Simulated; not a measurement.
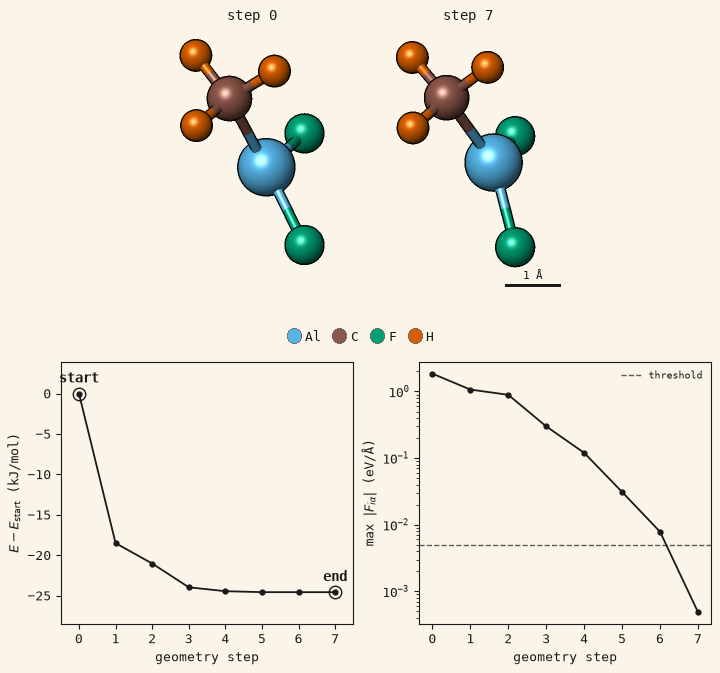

First and last geometry of a relaxation of CH3AlF2, with the history of the run. A ball-and-stick model, seen from a free direction.



Level of theory: RKS PBE0-D4/def2-TZVP. Settings: force threshold 0.005 eV/Å; at most 200 steps.

> Read the history and describe the run.

It converged. The Al atom moves most after the best rigid fit: 0.24 Å. By element the largest moves are Al 0.24 Å, F 0.12 Å, H 0.11 Å, C 0.03 Å. Near-neighbour distances that change, for instance: Al–F 1.673 → 1.644 Å, Al–C 1.946 → 1.926 Å. Bond angles that change, for instance: C–Al–F 118.2° → 121.9°, F–Al–F 114.1° → 116.1°. The energy falls by 24.6 kJ/mol in 7 geometry steps. Largest force component: 1.8 eV/Å at the start, 0.00049 eV/Å at the end. Cost: 3.6 s on 8 threads of Intel Xeon 6975P-C, on a shared host.
